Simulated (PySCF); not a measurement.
## What a change does: single-point calculation on C₈H₁₁NO

System: C₈H₁₁NO.
Method of run 1: LC-wPBE/def2-SVP single-point energy, gas phase (PySCF 2.14.0).

The geometry comes from this level: GFN2-xTB. Text and figures count atoms from 1; the logs count them from 0 in places.

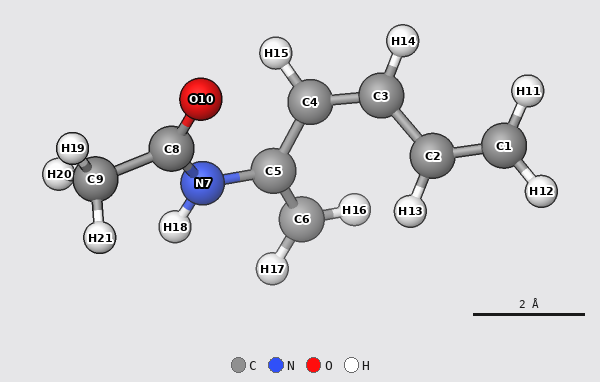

Figure 1. The structure as given in the input (ball-and-stick view, seen at a tilt; atoms are numbered from 1 in the order of the input). Bond lengths as drawn: C–C 1.33 to 1.52 Å, C–H 1.07 to 1.09 Å, C–N 1.37 to 1.40 Å, C–O 1.21 Å and H–N 1.01 Å.

### Input, run 1
```
{"job": {"xc": "LC-wPBE", "basis": "def2-SVP", "kind": "sp"}, "charge": 0, "multiplicity": 1}
C     -3.911806    -0.032326    -0.107567
C     -2.596018    -0.078644    -0.297727
C     -1.701715    -0.825964     0.553399
C     -0.387506    -0.991267     0.360230
C      0.366766    -0.539154    -0.806875
C     -0.016353    -0.763373    -2.065728
N      1.593227     0.094163    -0.560493
C      2.015723     0.636087     0.619386
C      3.369725     1.307033     0.492616
O      1.389409     0.587152     1.651535
H     -4.385696    -0.578404     0.691965
H     -4.561233     0.544225    -0.743666
H     -2.145616     0.473502    -1.111222
H     -2.149063    -1.250579     1.442487
H      0.198057    -1.497917     1.113864
H     -0.922394    -1.295924    -2.281584
H      0.578664    -0.447667    -2.906636
H      2.161437     0.258710    -1.380163
H      3.673305     1.682351     1.465302
H      4.111468     0.596650     0.133527
H      3.310697     2.138287    -0.207298
```

The first line tells a small driver script what to run in PySCF; the rest is the geometry in Å.

Launched with:
```bash
OMP_NUM_THREADS=1 python <driver script> task.json out
```

Hardware: 1 CPU thread, shared host.

### Output (run 1)
```
coarse grid: 17656 points
cycle   1  E = -440.5086099020  dE =  2.117e+00  |g| = 9.242e-01  |ddm| = 4.908e+00
cycle   2  E = -440.3841304396  dE =  1.245e-01  |g| = 1.319e+00  |ddm| = 2.220e+00
cycle   3  E = -440.7023420554  dE = -3.182e-01  |g| = 7.687e-02  |ddm| = 1.321e+00
cycle   4  E = -440.7039101730  dE = -1.568e-03  |g| = 4.483e-02  |ddm| = 1.367e-01
cycle   5  E = -440.7043959178  dE = -4.857e-04  |g| = 9.780e-03  |ddm| = 5.478e-02
cycle   6  E = -440.7044380269  dE = -4.211e-05  |g| = 3.803e-03  |ddm| = 2.087e-02
cycle   7  E = -440.7044459399  dE = -7.913e-06  |g| = 1.581e-03  |ddm| = 9.321e-03
final grid: 170960 points
cycle   8  E = -440.7858187452  dE = -4.216e-05  |g| = 5.743e-03  |ddm| = 2.871e-02
cycle   9  E = -440.7858199666  dE = -1.221e-06  |g| = 5.870e-03  |ddm| = 1.025e-02
cycle  10  E = -440.7858266100  dE = -6.643e-06  |g| = 9.908e-04  |ddm| = 5.298e-03
cycle  11  E = -440.7858268178  dE = -2.078e-07  |g| = 2.644e-04  |ddm| = 9.919e-04
cycle  12  E = -440.7858268407  dE = -2.288e-08  |g| = 1.109e-04  |ddm| = 6.012e-04
cycle  13  E = -440.7858268445  dE = -3.859e-09  |g| = 2.955e-05  |ddm| = 1.624e-04
cycle  14  E = -440.7858268451  dE = -6.136e-10  |g| = 1.296e-05  |ddm| = 1.135e-04
converged SCF energy = -440.7858268451
```

Run 2 used a changed input.

### The two runs side by side

| quantity | run 1 | run 2 |
| --- | --- | --- |
| outcome | converged | converged |
| total energy (hartree) | −440.785827 | −441.085868 |
| HOMO (eV) | −8.56 | −5.82 |
| LUMO (eV) | 1.29 | −1.02 |
| dipole moment (D) | 3.32 | 3.31 |
| SCF iterations | 14 | 15 |
| basis functions | 195 | 195 |
| wall time (shared host) | 36 s | 16 s |

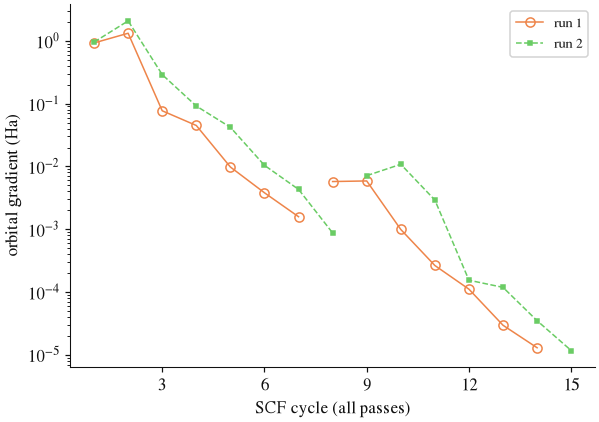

Figure 2. Convergence of the two runs: orbital gradient against the SCF cycle. A break in a curve parts two SCF passes (coarse and final grid). Run 1 takes 14 cycles in all, and run 2 takes 15.

What was changed in the input?

The change (lines with − go, lines with + come):
```diff
-"xc": "LC-wPBE"
+"xc": "B3LYP"
```

The total energies belong to different methods, so their difference says nothing on which is more stable or more accurate. The HOMO goes from −8.56 to −5.82 eV. The LUMO goes from 1.29 to −1.02 eV. The functional changes from LC-wPBE to B3LYP. The SCF takes 15 iterations against 14.

### Output (run 2)
```
coarse grid: 17656 points
cycle   1  E = -440.7958568892  dE =  1.490e+00  |g| = 9.531e-01  |ddm| = 5.056e+00
cycle   2  E = -440.0788788922  dE =  7.170e-01  |g| = 2.074e+00  |ddm| = 3.954e+00
cycle   3  E = -440.9770125509  dE = -8.981e-01  |g| = 2.895e-01  |ddm| = 3.195e+00
cycle   4  E = -440.9958355797  dE = -1.882e-02  |g| = 9.146e-02  |ddm| = 3.657e-01
cycle   5  E = -440.9973001885  dE = -1.465e-03  |g| = 4.198e-02  |ddm| = 1.096e-01
cycle   6  E = -440.9977492375  dE = -4.490e-04  |g| = 1.041e-02  |ddm| = 5.367e-02
cycle   7  E = -440.9977730489  dE = -2.381e-05  |g| = 4.307e-03  |ddm| = 1.404e-02
cycle   8  E = -440.9977773131  dE = -4.264e-06  |g| = 8.732e-04  |ddm| = 4.739e-03
final grid: 170960 points
cycle   9  E = -441.0858545851  dE = -6.096e-05  |g| = 7.123e-03  |ddm| = 5.182e-02
cycle  10  E = -441.0858411807  dE =  1.340e-05  |g| = 1.081e-02  |ddm| = 1.673e-02
cycle  11  E = -441.0858659609  dE = -2.478e-05  |g| = 2.912e-03  |ddm| = 1.175e-02
cycle  12  E = -441.0858677111  dE = -1.750e-06  |g| = 1.541e-04  |ddm| = 3.107e-03
cycle  13  E = -441.0858677136  dE = -2.514e-09  |g| = 1.186e-04  |ddm| = 3.147e-04
cycle  14  E = -441.0858677167  dE = -3.149e-09  |g| = 3.491e-05  |ddm| = 1.378e-04
cycle  15  E = -441.0858677170  dE = -2.892e-10  |g| = 1.171e-05  |ddm| = 5.080e-05
converged SCF energy = -441.0858677170
```

Hardware used for the timed runs behind this: one thread of Arm Neoverse V1. The machines were shared with other jobs.
